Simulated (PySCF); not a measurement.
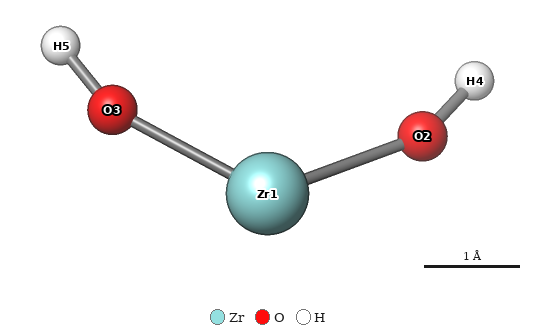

*The input geometry (ball-and-stick view, seen at an oblique angle; atoms are numbered from 1 in the order of the input). Sticks mark near contacts.*

ZrH$_{2}$O$_{2}$: frequency calculation

ZrH$_{2}$O$_{2}$, computed with RKS-based PBE0, Zr def2-TZVP with ECP28, O def2-TZVP, H def2-TZVP; non-relativistic Hamiltonian with a scalar-relativistic core potential; density fitting (PySCF 2.14.0).

The program's output
```
init E= -198.64030842235
  HOMO = -0.160574475816681  LUMO = -0.0699983205437428  gap/eV = 2.46470
cycle= 1 E= -198.640308422349  delta_E= 1.42e-12  |g|= 5.11e-06  |ddm|= 1.29e-05
  HOMO = -0.160573260449016  LUMO = -0.0699967788969853  gap/eV = 2.46471
Extra cycle  E= -198.640308422335  delta_E= 1.32e-11  |g|= 9.01e-06  |ddm|= 1.78e-05
converged SCF energy = -198.640308422335
```

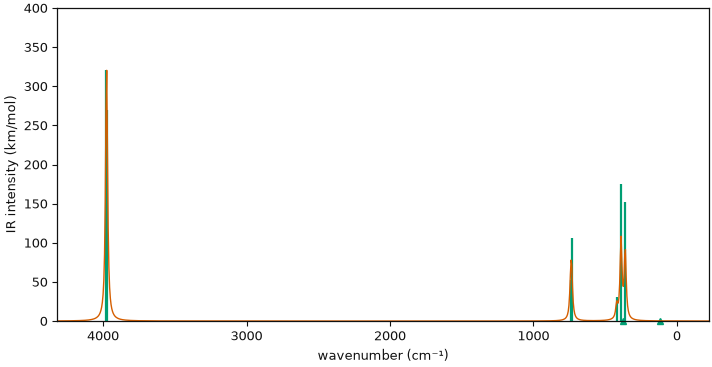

*Harmonic infrared spectrum, unscaled: sticks (degenerate modes added up, dark ones marked on the axis) with a Lorentzian envelope of 16 cm⁻¹ full width, scaled to the tallest stick.*

9 modes from 119 to 3977 cm⁻¹, none imaginary. The strongest line is at 3977 cm⁻¹ (320 km/mol). All modes, in cm⁻¹ (km/mol): 119 (0.2), 360 (152), 378 (0.0), 389 (175), 420 (30), 734 (106), 741 (52), 3973 (270), 3977 (320).

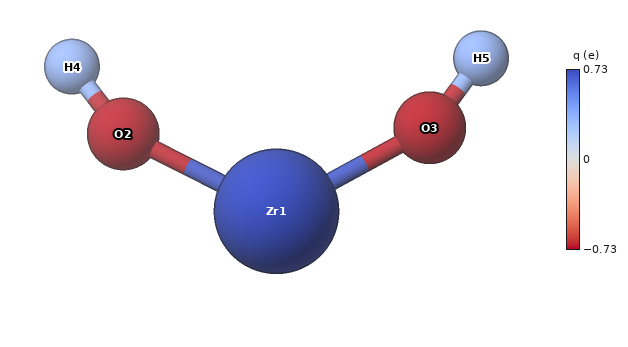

*Mulliken charges, as the colour of each atom (ball-and-stick view, seen at a tilt; atoms are numbered from 1 in the order of the input).*

By element: Zr +0.69, O −0.69 and H +0.34 e.

This output came from the following input.

The input
```python
from pyscf import gto, scf, dft
mol = gto.M(atom='''
Zr     0.254766     0.060656     0.045280
O     -0.911696    -0.148359     1.512813
O     -0.334573    -0.148359    -1.734317
H     -1.754778    -0.326079     1.923800
H     -0.984403    -0.326079    -2.410643''',
    basis={'Zr': 'def2-TZVP', 'O': 'def2-TZVP', 'H': 'def2-TZVP'},
    ecp={'Zr': 'def2-TZVP'},
    charge=0, spin=0)
mf = dft.RKS(mol, xc='PBE0')
mf.grids.atom_grid = (75, 302)
aux = {'Zr': 'def2-universal-JKFIT', 'O': 'def2-universal-JKFIT', 'H': 'def2-universal-JKFIT'}
mf = mf.density_fit(auxbasis=aux)
mf.conv_tol = 1e-09
mf.diis_space = 10
mf.max_cycle = 60
mf.verbose = 4
mf.kernel()
```

The script is an equivalent of the set-up of the self-consistent field. The run itself was carried out by a driver, which started from the orbitals of the step before it where there was one and computed the further properties.

Launched with:
```bash
OMP_NUM_THREADS=4 python axn.py task.json out
```

Results in brief

```csv
quantity,value
outcome,converged
total energy,−198.640308 hartree
HOMO,−4.37 eV
LUMO,−1.90 eV
zero-point energy,0.025270 hartree
dipole moment,2.38 D
"wavenumbers, lowest and highest",119 and 3977 cm⁻¹
hardware,"4 threads of Arm Neoverse V1, 24 GiB of memory available, shared host"
wall time,39 s (CPU time 2.1 min)
peak memory,1.5 GiB
```
